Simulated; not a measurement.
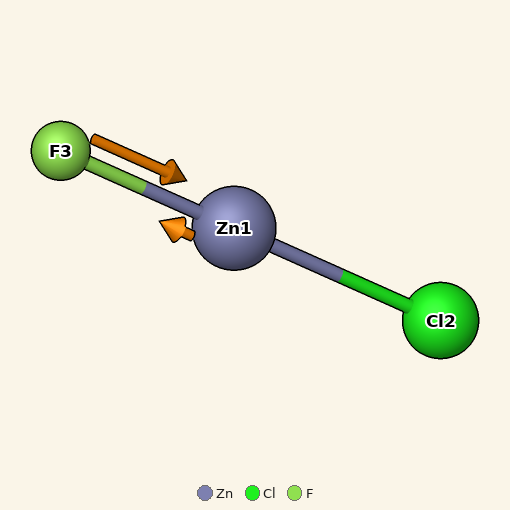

The arrows show one normal mode. Harmonic vibrations computed with RKS PBE0-D4/def2-TZVP at a stationary point of the same level.

### Describe the motion.

Mostly Zn–F stretching.

### Estimate its harmonic wavenumber.

698 cm⁻¹; it is mode 4 of 4 counted from the lowest.

The PBE0-D4/def2-TZVP vibrational analysis behind this (3 atoms in its input) needed 11 s on 4 threads of AMD EPYC 7R13. The host was shared with other jobs. The program was a development build.
